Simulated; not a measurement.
# The potential across three layers of black phosphorene

Three layers of black phosphorene between vacuum on both sides (PBE-D3(BJ), 10 × 14 k-points in the plane). The curve is the electrostatic potential energy of an electron, averaged over planes parallel to the surface; zero is the Fermi level.

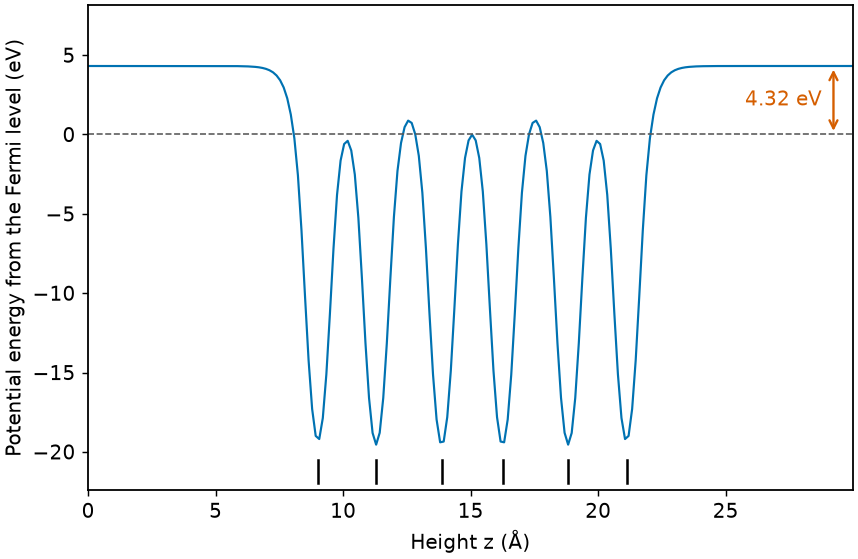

Away from the layers the potential is flat, and its height above the Fermi level is the work function: 4.32 eV on both faces. The ticks at the foot mark the six atomic layers, 12.1 Å from the first to the last. Near the atoms the curve depends on how their cores are smoothed; only its flat parts count here.

Unless a measurement is named, the values are calculated.

Cost of the run (SCF, bands and DOS, PBE-D3(BJ), P, 12 atoms, k-mesh 10×14×1, cutoff 420 eV): 61 s of wall time on 4 threads of Arm Neoverse V1, shared host.
